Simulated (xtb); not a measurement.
# Frequency calculation of C2H7AlBrS (charge −1) (part 1 of 2)

The run: frequency calculation of C2H7AlBrS, charge −1, SMILES CC[S][AlH2-][Br]. Method and program: GFN2-xTB (xtb 6.7.1 later snapshot).

The geometry was optimised with GFN2-xTB.

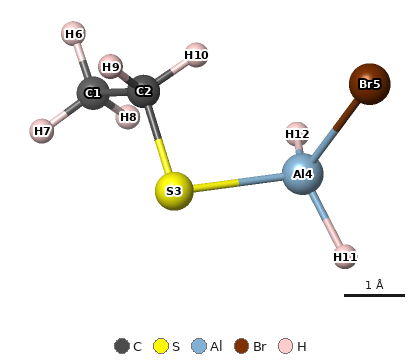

Figure 1. The structure (ball-and-stick view, seen at a tilt; atoms are numbered from 1 in the order of the input). Sticks mark near contacts.

Input (mol.xyz):
```
12
C2H7AlBrS
C     -0.36730     0.15481     1.82171
C      0.60558     0.43067     0.69038
S      1.08832    -1.11485    -0.16465
Al    -0.14859    -0.67256    -2.02880
Br     0.68076     1.10929    -3.24487
H     -0.61256     1.07885     2.34791
H      0.06797    -0.55239     2.52582
H     -1.28209    -0.27825     1.42079
H      1.52381     0.88624     1.06686
H      0.14505     1.11290    -0.03462
H     -0.14374    -1.96074    -2.92368
H     -1.55721    -0.19397    -1.47685
```

File xcontrol:
```
$hess
   step=0.002
$end
```

Run on 1 thread of Arm Neoverse V2, 24 GiB of memory available, shared host.

Command:
```bash
xtb -c -1 --input xcontrol --hess --gfn 2 -- mol.xyz > mol.out 2> xtb.err
```

The program's output:
```
* xtb version 6.7.1
   ID    Z sym.   atoms
    1    6 C      1, 2
    2   16 S      3
    3   13 Al     4
    4   35 Br     5
    5    1 H      6-12

           -------------------------------------------------
          |                Calculation Setup                |
           -------------------------------------------------

          program call               : xtb -c -1 --input xcontrol --hess --gfn 2 -- mol.xyz
          coordinate file            : mol.xyz
          omp threads                :                     1

           -------------------------------------------------
          |                 G F N 2 - x T B                 |
           -------------------------------------------------

      * Hamiltonian:
        H0-scaling (s, p, d)           1.850000    2.230000    2.230000
        zeta-weighting                 0.500000
      * Dispersion:
        s8                             2.700000
        a1                             0.520000
        a2                             5.000000
        s9                             5.000000
      * Repulsion:
        kExp                           1.500000    1.000000
        rExp                           1.000000
      * Coulomb:
        alpha                          2.000000
        third order                    shell-resolved
        anisotropic                    true
        a3                             3.000000
        a5                             4.000000
        cn-shift                       1.200000
        cn-exp                         4.000000
        max-rad                        5.000000

          ...................................................
          :                      SETUP                      :
          :.................................................:
          :  # basis functions                  45          :
          :  # atomic orbitals                  42          :
          :  # shells                           20          :
          :  # electrons                        32          :
          :  max. iterations                   250          :
          :  Hamiltonian                  GFN2-xTB          :
          :  restarted?                      false          :
          :  GBSA solvation                  false          :
          :  PC potential                    false          :
          :  electronic temp.          300.0000000     K    :
          :  accuracy                    1.0000000          :
          :  -> integral cutoff          0.2500000E+02      :
          :  -> integral neglect         0.1000000E-07      :
          :  -> SCF convergence          0.1000000E-05 Eh   :
          :  -> wf. convergence          0.1000000E-03 e    :
          :  Broyden damping             0.4000000          :
          :  net charge                         -1          :
          :  unpaired electrons                  0          :
          ...................................................

 iter      E             dE          RMSdq      gap      omega  full diag
   1    -16.6090662 -0.166091E+02  0.881E+00    5.20       0.0  T
   2    -16.7304780 -0.121412E+00  0.573E+00    4.60       1.0  T
   3    -16.7480441 -0.175661E-01  0.302E+00    4.66       1.0  T
   4    -16.7542964 -0.625230E-02  0.221E+00    4.48       1.0  T
   5    -16.7566327 -0.233636E-02  0.812E-01    4.45       1.0  T
   6    -16.7572611 -0.628341E-03  0.566E-01    4.48       1.0  T
   7    -16.7574514 -0.190291E-03  0.478E-01    4.48       1.0  T
   8    -16.7576845 -0.233092E-03  0.231E-01    4.50       1.0  T
   9    -16.7578467 -0.162266E-03  0.119E-01    4.49       1.0  T
  10    -16.7578554 -0.862708E-05  0.673E-02    4.49       1.0  T
  11    -16.7578589 -0.355670E-05  0.143E-02    4.49       2.0  T
  12    -16.7578590 -0.348001E-07  0.505E-03    4.49       5.7  T
  13    -16.7578590 -0.891148E-07  0.248E-03    4.49      11.6  T
  14    -16.7578591 -0.831239E-08  0.141E-03    4.49      20.5  T
  15    -16.7578591 -0.281968E-08  0.656E-04    4.49      44.0  T
  16    -16.7578591 -0.380666E-09  0.137E-04    4.49     211.2  T

   *** convergence criteria satisfied after 16 iterations ***

         #    Occupation            Energy/Eh            Energy/eV
      -------------------------------------------------------------
         1        2.0000           -0.6792482             -18.4833
       ...           ...                  ...                  ...
        10        2.0000           -0.3081163              -8.3843
        11        2.0000           -0.2627915              -7.1509
        12        2.0000           -0.2624595              -7.1419
        13        2.0000           -0.2564351              -6.9780
        14        2.0000           -0.2517720              -6.8511
        15        2.0000           -0.2235285              -6.0825
        16        2.0000           -0.2125147              -5.7828 (HOMO)
        17                         -0.0473926              -1.2896 (LUMO)
        18                          0.0096265               0.2620
        19                          0.0359294               0.9777
        20                          0.0457001               1.2436
        21                          0.0841931               2.2910
       ...                                ...                  ...
        42                          1.5898816              43.2629
      -------------------------------------------------------------
                  HL-Gap            0.1651221 Eh            4.4932 eV
             Fermi-level           -0.1299537 Eh           -3.5362 eV

 SCC (total)                   0 d,  0 h,  0 min,  0.008 sec
 SCC setup                      ...        0 min,  0.000 sec (  0.818%)
 Dispersion                     ...        0 min,  0.000 sec (  0.439%)
 classical contributions        ...        0 min,  0.000 sec (  0.089%)
 integral evaluation            ...        0 min,  0.001 sec ( 12.523%)
 iterations                     ...        0 min,  0.005 sec ( 63.129%)
 molecular gradient             ...        0 min,  0.002 sec ( 22.122%)
 printout                       ...        0 min,  0.000 sec (  0.744%)

         :::::::::::::::::::::::::::::::::::::::::::::::::::::
         ::                     SUMMARY                     ::
         :::::::::::::::::::::::::::::::::::::::::::::::::::::
         :: total energy             -16.628868202268 Eh    ::
         :: gradient norm              0.000165694721 Eh/a0 ::
         :: HOMO-LUMO gap              4.493200715271 eV    ::
         ::.................................................::
         :: SCC energy               -16.757845744523 Eh    ::
         :: -> isotropic ES            0.142707268340 Eh    ::
         :: -> anisotropic ES         -0.011902108940 Eh    ::
         :: -> anisotropic XC         -0.016028861844 Eh    ::
         :: -> dispersion             -0.011540708266 Eh    ::
         :: repulsion energy           0.128977542255 Eh    ::
         :: add. restraining           0.000000000000 Eh    ::
         :: total charge              -1.000000000000 e     ::
         :::::::::::::::::::::::::::::::::::::::::::::::::::::

           -------------------------------------------------
          |                Numerical Hessian                |
           -------------------------------------------------
step length          :   0.00200
SCC accuracy         :   0.30000
Hessian scale factor :   1.00000
frozen atoms in %    :   0.00000    0
RMS gradient         :   0.00017
estimated CPU  time      0.01 min

writing file <hessian>, containing the non-mass-weighted Hessian matrix in atomic units (Eₕ/Bohr²).

 projected vibrational frequencies (cm⁻¹)
eigval :       -0.00    -0.00     0.00     0.00     0.00     0.00
eigval :       39.65    50.54    96.76   150.51   233.36   305.42
eigval :      356.79   420.14   431.17   525.14   663.02   686.34
eigval :      744.77   781.78  1020.25  1024.98  1076.20  1237.01
eigval :     1264.60  1395.85  1448.19  1489.51  1502.98  1554.06
eigval :     1648.82  2877.46  2953.11  2977.02  3017.93  3023.96
           -------------------------------------------------
          |                Property Printout                |
           -------------------------------------------------

    * Orbital Energies and Occupations

         #    Occupation            Energy/Eh            Energy/eV
      -------------------------------------------------------------
         1        2.0000           -0.6792480             -18.4833
       ...           ...                  ...                  ...
         4        2.0000           -0.4523491             -12.3090
         5        2.0000           -0.3945700             -10.7368
         6        2.0000           -0.3839833             -10.4487
         7        2.0000           -0.3580447              -9.7429
         8        2.0000           -0.3499841              -9.5236
         9        2.0000           -0.3289182              -8.9503
        10        2.0000           -0.3081162              -8.3843
        11        2.0000           -0.2627911              -7.1509
        12        2.0000           -0.2624592              -7.1419
        13        2.0000           -0.2564347              -6.9779
        14        2.0000           -0.2517714              -6.8510
        15        2.0000           -0.2235277              -6.0825
        16        2.0000           -0.2125141              -5.7828 (HOMO)
        17                         -0.0473923              -1.2896 (LUMO)
        18                          0.0096269               0.2620
        19                          0.0359299               0.9777
        20                          0.0457005               1.2436
        21                          0.0841934               2.2910
        22                          0.1056438               2.8747
        23                          0.1245719               3.3898
        24                          0.1455838               3.9615
        25                          0.1688173               4.5938
        26                          0.1896863               5.1616
        27                          0.2072682               5.6401
       ...                                ...                  ...
        42                          1.5898821              43.2629
      -------------------------------------------------------------
                  HL-Gap            0.1651218 Eh            4.4932 eV
             Fermi-level           -0.1299532 Eh           -3.5362 eV

     #   Z          covCN         q      C6AA      α(0)
     1   6          3.781    -0.084    22.132     6.702
     2   6          3.803     0.040    19.894     6.350
     3  16          1.832    -0.513   164.196    21.567
     4  13          3.381     0.401    92.661    19.615
     5  35          0.791    -0.385   195.540    22.545
     6   1          0.924     0.011     2.869     2.649
     7   1          0.925     0.030     2.593     2.518
     8   1          0.925     0.038     2.471     2.458
     9   1          0.924     0.013     2.847     2.639
    10   1          0.924     0.033     2.551     2.498
    11   1          0.876    -0.289    20.800     7.140
    12   1          0.871    -0.295    21.751     7.303

 Mol. C6AA /au·bohr⁶  :       3915.714254
 Mol. C8AA /au·bohr⁸  :     161342.595980
 Mol. α(0) /au        :        103.984885

Wiberg/Mayer (AO) data.
largest (>0.10) Wiberg bond orders for each atom
```
